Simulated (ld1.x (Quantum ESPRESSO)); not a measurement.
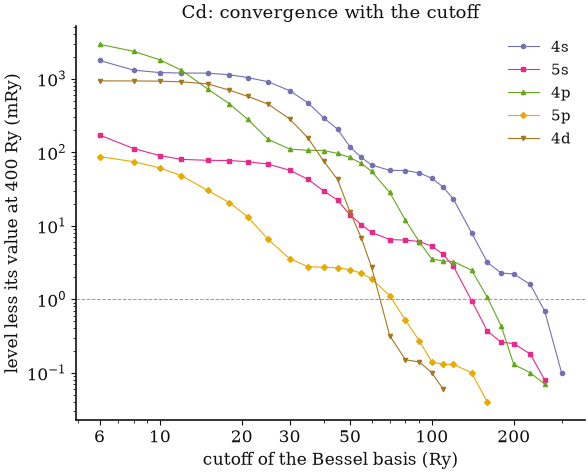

The pseudo-atom Hamiltonian at the reference potential is diagonalised in spherical Bessel functions (20 bohr box) up to the cutoff. Curves: distance of each valence level from its value at 400 Ry.

Input of ld1.x (Quantum ESPRESSO) 7.5:

```
 &input
   title='Cd', zed=48., rel=1, dft='PZ', iswitch=3,
   config='[Kr] 4d10 5s2 5p0',
   nld=3, rlderiv=1.85, eminld=-10.0, emaxld=5.0, deld=0.04
 /
 &inputp
   pseudotype=2, tm=.true., lloc=2,
   nlcc=.false.,
   file_pseudopw='Cd.UPF', file_wfcaegen='ae.wfc', file_wfcncgen='nc.wfc', file_beta='beta', file_chi='chi'
 /
3
4S  1  0   2.00   0.00  0.84  0.84  0.0
4P  2  1   6.00   0.00  1.04  1.04  0.0
4D  3  2  10.00   0.00  1.68  1.68  0.0
 &test
   configts(1)='4s2 4p6 4d10 5s2 5p0'
 /
```

Command:
```bash
ld1.x < Cd.in > Cd.out
```

Functional and relativity: LDA (PZ), scalar-relativistic.

From which cutoff is the occupation-weighted sum of levels good to 10 mRy, and to 1 mRy?

Answer. 180 Ry and 300 Ry, on the ladder of cutoffs that was run.

Which occupied shell is the hardest?

Answer. 4s: its level needs 260 Ry to come within 1 mRy, against 180 Ry for 4p.

At which cutoff does each level come within 1 mRy for good?

Answer. 4s: 260 Ry; 5s: 140 Ry; 4p: 180 Ry; 5p: 80 Ry; 4d: 70 Ry.

The run behind this took 2.3 s of wall time on one thread (processor not recorded).
